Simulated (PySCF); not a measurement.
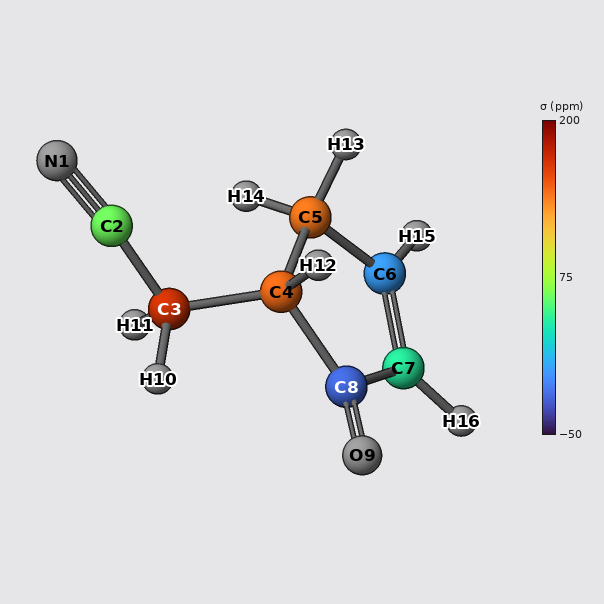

Atoms are coloured by their isotropic NMR shieldings (C only, the others grey). Geometry: a frame of a GFN2-xTB molecular-dynamics simulation, not a minimum. Method: GIAO PBE0/pcSseg-1 NMR shielding, non-relativistic, gas phase (PySCF 2.14.0).

Which C atom is the most shielded (lowest chemical shift)?

Answer. C3 (165.1 ppm).

Which C atom is the least shielded (highest chemical shift)?

Answer. C8 (−17.1 ppm).

How wide is the range of C shifts?

Answer. 182.2 ppm.

Give the isotropic NMR shieldings of the C atoms atom by atom.

| atom | σ (ppm) |
| --- | --- |
| C2 | 60.6 |
| C3 | 165.1 |
| C4 | 142.7 |
| C5 | 138.6 |
| C6 | 1.8 |
| C7 | 41.4 |
| C8 | −17.1 |

The PBE0/pcSseg-1 NMR shielding run behind this (16 atoms in its input) took 90 s (wall time) on one thread (processor not recorded).
